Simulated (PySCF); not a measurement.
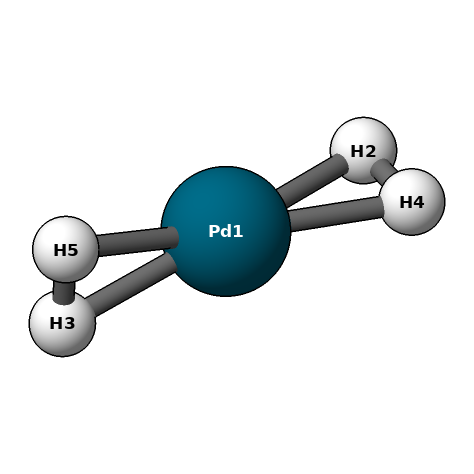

The questions are on Mulliken charges. Charge 0, singlet. The computed structure is the end point of a PBE0/x2c-TZVP (spin-free X2C) optimisation. Properties computed with RKS-based PBE0, Pd x2c-TZVPall, H x2c-TZVPall; spin-free X2C-1e, Gaussian nucleus; density fitting (PySCF 2.14.0).

List the Mulliken charges.

```
atom  value (e)
 Pd1      −0.23
  H2       0.06
  H3       0.06
  H4       0.06
  H5       0.06
```

Mulliken values depend strongly on the basis set and can even reverse the polarity of a bond. The search tried a few shapes and spins; others may lie lower.

The PySCF run behind this (5 atoms in its input) took 61 s on 2 threads of Intel Xeon at 2.7 GHz. The host was shared with other jobs.
